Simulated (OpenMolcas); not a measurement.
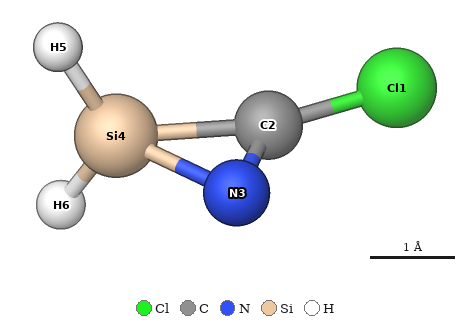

The structure as given in the input (ball-and-stick view, seen at a tilt; atoms are numbered from 1 in the order of the input). Bond lengths as drawn: C–Cl 1.68 Å, C–N 1.29 Å, C–Si 1.84 Å, H–Si 1.44 Å and N–Si 1.80 Å.

## Single-point calculation of CH₂ClNSi (part 1 of 4)

The run: single-point calculation of CH₂ClNSi, SMILES ClC1=N[SiH2]1. Method and program: FNO-MP2/6-31G*, RHF (OpenMolcas 26.06).

The geometry comes from this level: GFN2-xTB.

Input file:
```
&GATEWAY
Coord
6
angstrom
Cl      -1.227950      -2.302010       0.037280
C       -0.294360      -0.909660       0.033030
N        0.981180      -0.764130       0.138200
Si       0.215960       0.855640      -0.035560
H        0.274370       1.478820      -1.337750
H        0.050810       1.641330       1.164800
Basis = 6-31G*
Group = NoSym
RICD
&SEWARD
&SCF
Iterations = 100
PrOrbitals = 1
&MBPT2
FNOMP2 = 0.4
DoMP2
Frozen = 11
```

Launched with:
```bash
export MOLCAS_MEM=1860
pymolcas test.input > test.log
```

Output:
```
--- Start Module: gateway ---

                                              &GATEWAY

                       available to each process: 1.9 GB of memory, 1 thread

++    Symmetry information:
      ---------------------

                    Character Table for C1

                             E
                    a        1  x, y, xy, Rz, z, xz, Ry, yz, Rx, I
--

++    Basis set information:
      ----------------------

      Basis set label: CL.6-31G**....

      Electronic valence basis set:
      ------------------
      Associated Effective Charge  17.000000 au
      Associated Actual Charge     17.000000 au
      Nuclear Model: Point charge

      Shell  nPrim  nBasis  Cartesian Spherical Contaminant
         s      16       4        X
         p      10       3        X
         d       1       1        X

      Basis set label: C.6-31G**....

      Electronic valence basis set:
      ------------------
      Associated Effective Charge   6.000000 au
      Associated Actual Charge      6.000000 au
      Nuclear Model: Point charge

      Shell  nPrim  nBasis  Cartesian Spherical Contaminant
         s      10       3        X
         p       4       2        X
         d       1       1        X

      Basis set label: N.6-31G**....

      Electronic valence basis set:
      ------------------
      Associated Effective Charge   7.000000 au
      Associated Actual Charge      7.000000 au
      Nuclear Model: Point charge

      Shell  nPrim  nBasis  Cartesian Spherical Contaminant
         s      10       3        X
         p       4       2        X
         d       1       1        X

      Basis set label: SI.6-31G**....

      Electronic valence basis set:
      ------------------
      Associated Effective Charge  14.000000 au
      Associated Actual Charge     14.000000 au
      Nuclear Model: Point charge

      Shell  nPrim  nBasis  Cartesian Spherical Contaminant
         s      16       4        X
         p      10       3        X
         d       1       1        X

      Basis set label: H.6-31G....

      Electronic valence basis set:
      ------------------
      Associated Effective Charge   1.000000 au
      Associated Actual Charge      1.000000 au
      Nuclear Model: Point charge

      Shell  nPrim  nBasis  Cartesian Spherical Contaminant
         s       4       2        X
--

++    Molecular structure info:
      -------------------------

                    ************************************************
                    **** Cartesian Coordinates / bohr, angstrom ****
                    ************************************************

     Center  Label                x              y              z                     x              y              z
        1      CL1             -2.320489      -4.350168       0.070449             -1.227950      -2.302010       0.037280
        2      C2              -0.556260      -1.719008       0.062418             -0.294360      -0.909660       0.033030
        3      N3               1.854161      -1.443996       0.261160              0.981180      -0.764130       0.138200
        4      SI4              0.408105       1.616925      -0.067199              0.215960       0.855640      -0.035560
        5      H5               0.518484       2.794565      -2.527981              0.274370       1.478820      -1.337750
        6      H6               0.096017       3.101664       2.201153              0.050810       1.641330       1.164800

                    ***************************************
                    *    InterNuclear Distances / bohr    *
                    ***************************************

               1 CL1           2 C2            3 N3            4 SI4           5 H5            6 H6
    1 CL1      0.000000
    2 C2       3.167897        0.000000
    3 N3       5.090178        2.434186        0.000000
    4 SI4      6.562803        3.474946        3.401197        0.000000
    5 H5       8.115345        5.313905        5.246784        2.730287        0.000000
    6 H6       8.118449        5.313994        5.245729        2.728968        4.757888        0.000000

                    *******************************************
                    *    InterNuclear Distances / angstrom    *
                    *******************************************

               1 CL1           2 C2            3 N3            4 SI4           5 H5            6 H6
    1 CL1      0.000000
    2 C2       1.676379        0.000000
    3 N3       2.693606        1.288116        0.000000
    4 SI4      3.472886        1.838862        1.799836        0.000000
    5 H5       4.294456        2.811997        2.776479        1.444806        0.000000
    6 H6       4.296098        2.812045        2.775920        1.444108        2.517766        0.000000

                    **************************************
                    *    Valence Bond Angles / degree    *
                    **************************************
                          Atom centers                 Phi
                      5 H5       4 SI4      6 H6       121.27
--

            Nuclear Potential Energy            181.66556864 au

--- Stop Module: gateway /rc=_RC_ALL_IS_WELL_ ---

--- Start Module: seward ---

                                              &SEWARD

                       available to each process: 1.9 GB of memory, 1 thread

               SEWARD will generate:
                  Multipole Moment integrals up to order  2
                  Kinetic Energy integrals
                  Nuclear Attraction integrals (point charge)
                  One-Electron Hamiltonian integrals
                  Velocity integrals
                  Orbital angular momentum around ( -0.5477  -1.5587   0.0512 )
                  Velocity quadrupole around ( -0.5477  -1.5587   0.0512 )
                  RI decomposed two-electron repulsion integrals stored Cholesky style
                   - acCD auxiliary basis
                   - CD Threshold:   1.00E-04

                   Integrals are discarded if absolute value <: 1.00E-14
                   Integral cutoff threshold is set to       <: 1.00E-16

            Nuclear Potential Energy            181.66556864 au

      Basis set specifications :
      Symmetry species         a
      Basis functions           72

--- Stop Module: seward /rc=_RC_ALL_IS_WELL_ ---

--- Start Module: scf ---

                                                &SCF

                       available to each process: 1.9 GB of memory, 1 thread

++    Input section:
      --------------

      Header of the integral files:

      Cartesian coordinates in angstrom:
      -----------------------------------------------------
      No.  Label        X            Y            Z
      -----------------------------------------------------
       1   CL1       -1.22795000  -2.30201000   0.03728000
       2   C2        -0.29436000  -0.90966000   0.03303000
       3   N3         0.98118000  -0.76413000   0.13820000
       4   SI4        0.21596000   0.85564000  -0.03556000
       5   H5         0.27437000   1.47882000  -1.33775000
       6   H6         0.05081000   1.64133000   1.16480000
      -----------------------------------------------------
      Nuclear repulsion energy =  181.66556864
--

++    Orbital specifications:
      -----------------------

      Symmetry species               1
                                     a
      Frozen orbitals                0
      Occupied orbitals             23
      Secondary orbitals            49
      Deleted orbitals               0
      Total number of orbitals      72
      Number of basis functions     72
--

      Molecular charge                           0.000

++    Optimization specifications:
      ----------------------------

      SCF Algorithm: LK-RI/DF
      LK screening threshold:                     4.50E-02
      Local-Exchange (LK) algorithm.
       - the density matrix is decomposed
      The actual AO density is used
      Number of density matrices in core                 5
      Maximum number of NDDO SCF iterations            100
      Maximum number of HF SCF iterations              100
      Threshold for SCF energy change             1.00E-09
      Threshold for density matrix                1.00E-04
      Threshold for Fock matrix                   1.50E-04
      Threshold for linear dependence             1.00E-09
      Threshold at which DIIS is turned on        1.50E-01
      Maximum depth in the DIIS procedure                5
      Maximum depth in the BFGS Hessian update          30
      Threshold at which QNR/C2DIIS is turned on  7.50E-02
      Threshold for Norm(delta) (QNR/C2DIIS)      1.00E-03
      All orbitals punched on: SCFORB
--

      Input vectors read from INPORB
      Orbital file label: *Guess orbitals

++ Convergence information
                                   SCF        iterations: Energy and convergence statistics

Iter     Tot. SCF        One-elec.       Two-elec.     Energy      Max Dij or  Max Fij      DNorm      TNorm      AccCon     Time
         Energy          Energy          Energy        Change      Delta Norm                                                in Sec.
   1  -841.061844690 -1518.772183630   496.044770295   0.00E+00    6.45E-01*   2.79E-01*    9.15E+00   2.58E+02   None         0.
   2  -841.478850324 -1524.336683125   501.192264157  -4.17E-01*   3.89E-01*   1.42E-01*    9.54E+00   2.59E+02   EDIIS        0.
   3  -841.688646638 -1523.608331055   500.254115773  -2.10E-01*   1.88E-01*   7.74E-02*    9.31E+00   2.59E+02   EDIIS        0.
   4  -841.789043280 -1523.526676364   500.072064440  -1.00E-01*   9.77E-02*   3.63E-02*    9.38E+00   2.59E+02   EDIIS        0.
   5  -841.794063701 -1523.602354137   500.142721791  -5.02E-03*   1.41E-02*   1.68E-02*    9.35E+00   2.59E+02   c2DIIS       0.
   6  -841.805725269 -1523.603482391   500.132188478  -1.17E-02*   6.30E-03*   2.11E-03*    9.37E+00   2.59E+02   QNRc2DIIS    0.
   7  -841.805810894 -1523.602030109   500.130650571  -8.56E-05*   7.05E-03*   1.33E-03*    9.37E+00   2.59E+02   QNRc2DIIS    0.
   8  -841.805841019 -1523.610124243   500.138714580  -3.01E-05*   1.30E-03*   3.35E-04*    9.37E+00   2.59E+02   QNRc2DIIS    0.
   9  -841.805842689 -1523.605869956   500.134458623  -1.67E-06*   7.74E-04    3.36E-04*    9.37E+00   2.59E+02   QNRc2DIIS    0.
  10  -841.805843802 -1523.606747194   500.135334748  -1.11E-06*   1.33E-04    3.29E-05     9.37E+00   2.59E+02   QNRc2DIIS    0.
  11  -841.805843843 -1523.607548360   500.136135873  -4.06E-08*   6.19E-05    1.50E-05     9.37E+00   2.59E+02   QNRc2DIIS    0.
  12  -841.805843849 -1523.607350222   500.135937729  -6.61E-09*   3.10E-05    4.87E-06     9.37E+00   2.59E+02   QNRc2DIIS    0.
  13  -841.805843850 -1523.607351942   500.135939447  -8.44E-10    5.28E-06    1.21E-06     9.37E+00   2.59E+02   QNRc2DIIS    0.

       Convergence after  13 Iterations
--

 *****************************************************************************************************************************
 *                                             SCF/KS-DFT Program, Final results                                             *
 *                                                       Final Results                                                       *
 *****************************************************************************************************************************

::    Total SCF energy                               -841.8058438501
      One-electron energy                           -1523.6073519415
      Two-electron energy                             500.1359394471
      Nuclear repulsion energy                        181.6655686444
      Kinetic energy (interpolated)                   841.2978680303
      Virial theorem                                    1.0006038002
      Total spin, S(S+1)                                0.0000000000
      Total spin, S                                     0.0000000000
      Max non-diagonal density matrix element           0.0000068798
      Max non-diagonal Fock matrix element              0.0000004128

      All orbitals with orbital energies smaller than  E(LUMO)+0.5 are printed

++    Molecular orbitals:
      -------------------

      Title: SCF orbitals

      Molecular orbitals for symmetry species 1: a

          Orbital            1         2         3         4         5         6         7         8         9        10
          Energy         -104.8444  -68.8197  -15.5826  -11.3373  -10.5788   -8.0484   -8.0448   -8.0445   -6.1759   -4.2827
          Occ. No.          2.0000    2.0000    2.0000    2.0000    2.0000    2.0000    2.0000    2.0000    2.0000    2.0000
```

Cost: the OpenMolcas run behind this (6 atoms in its input) needed 2.5 s of wall time on one thread of Arm Neoverse V2. The host was shared with other jobs, which can slow a run.
